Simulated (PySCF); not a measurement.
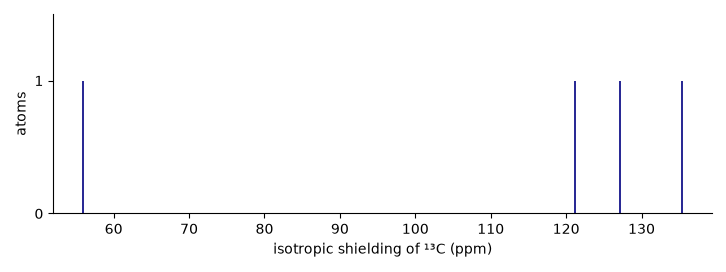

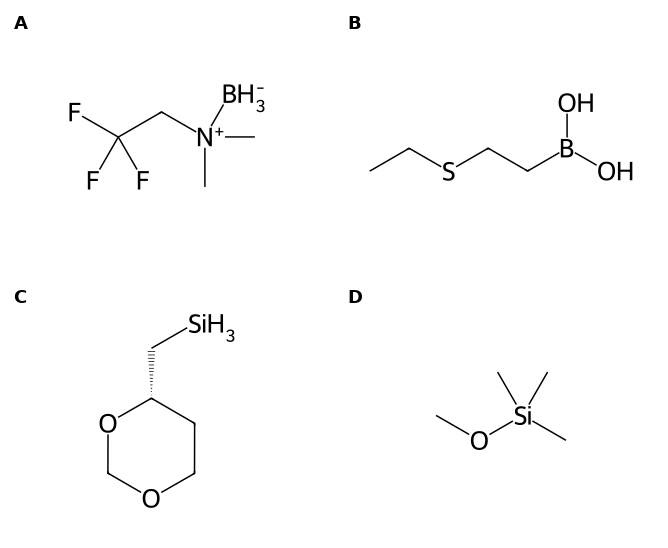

The sticks are computed shieldings of one of the molecules, for one fixed geometry (PBE0-D3(BJ)/def2-SVP) with near-equal lines merged to their mean. Low shielding means a high chemical shift. Method: GIAO PBE0/pcSseg-1 NMR shielding, non-relativistic, IEF-PCM dichloromethane (PySCF 2.14.0).

Which molecule gives this pattern?

A, `[BH3-][N+](C)(C)CC(F)(F)F`. Its 4 C atoms give lines at 55.9, 121.1, 127.2, 135.4 ppm.

Time and hardware: 4 timed runs behind this (PBE0/pcSseg-1 NMR shielding; inputs of 18 to 20 atoms) took 32 to 96 s of wall time each, on one thread (processor not recorded).
